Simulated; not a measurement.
**C: density, localisation and related maps**

The calculation's input:

```
crystal:
  lattice:
    - [3.568, 0.0, 0.0]
    - [0.0, 3.568, 0.0]
    - [0.0, 0.0, 3.568]
  atoms:
    - { symbol: C, position: [0.0, 0.0, 0.0] }
    - { symbol: C, position: [0.0, 0.5, 0.5] }
    - { symbol: C, position: [0.5, 0.0, 0.5] }
    - { symbol: C, position: [0.5, 0.5, 0.0] }
    - { symbol: C, position: [0.25, 0.25, 0.25] }
    - { symbol: C, position: [0.25, 0.75, 0.75] }
    - { symbol: C, position: [0.75, 0.25, 0.75] }
    - { symbol: C, position: [0.75, 0.75, 0.25] }
scf:
  occupations: { method: fixed }
output:
  forces: true
  stress: true
  eigenvalues: true
  write_density: true
  write_potential: true
  elf: true
  volumetric_format: npy
hamiltonian:
  xc: pbe
kpoints:
  mp_grid: { grid: [6, 6, 6] }
basis:
  ecutwfc: 480
relax:
  f_tol: 0.002
  max_steps: 60
  cell: { stress_tol: 0.05 }
```

Run with:

```sh
dft run input.yaml --threads 8 --pin off --max-ram 20480MiB --backend cpu --events-out ev --progress --plain --runs-dir out
```

Below, planes, directions and counts refer to the conventional cell (a = 3.57 Å, b = 3.57 Å, c = 3.57 Å, α = 90.00°, β = 90.00°, γ = 90.00°).

The fields are those of the relaxed geometry.

Space group Fd-3m; a generated structure, not necessarily the stable one.

Method: DFT PBE, scalar-relativistic, plane waves, PAW.

The density is the valence pseudo-density of a PAW calculation; it isn't the true density close to the nuclei.

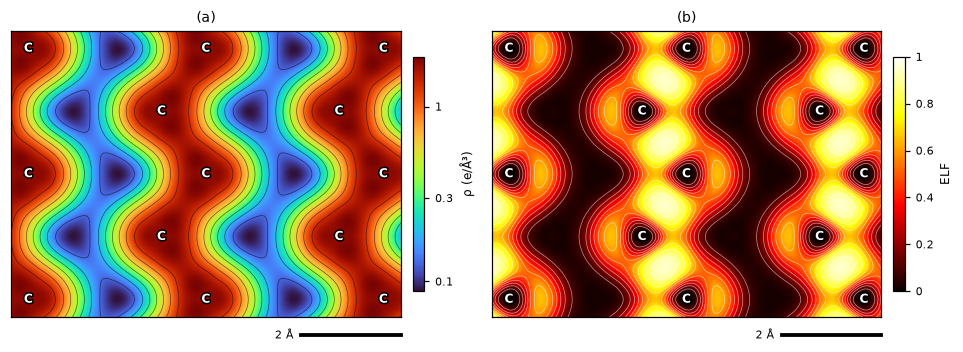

Figure 1. (a) valence pseudo-density; (b) electron localisation function on the (101) plane of the conventional cell.

What does the map show?

The section cuts through C sites. C–C (1.55 Å): the density is about 1.6 e/Å³ at the midpoint; the ELF peaks at about 0.95 between the atoms, as expected for a covalent bond. Between the atoms the lowest density in this plane is 0.09 e/Å³.

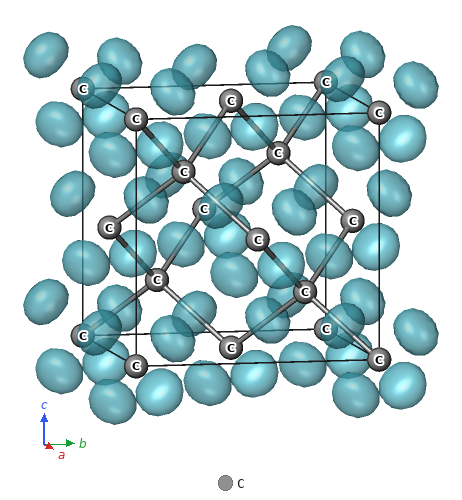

Figure 2. Isosurface of the electron localisation function at 0.85 (cyan), seen slightly off an axis. Core shells and regions of very low density are left out. Sticks mark near contacts.

Identify the bonds, lone pairs and shells in this picture.

The ELF exceeds this value in 16 regions between bonded C–C atoms (shared pairs), counted in one cell of 8 atoms. Any copies at cell faces, edges or corners count once.

Does the calculation make it a metal, or give it a gap?

It is gapped, with a Kohn–Sham gap of 4.2 eV on the k-point mesh (the band edges may lie off the mesh, which would make the gap smaller).

Run time: the PBE cell relaxation behind this (8 atoms in its input) took 2 s (wall time) on 8 threads of Intel Xeon 6975P-C (Granite Rapids), with a peak memory of 0.44 GiB. The host was shared, so the time is rough. The program was a development build.
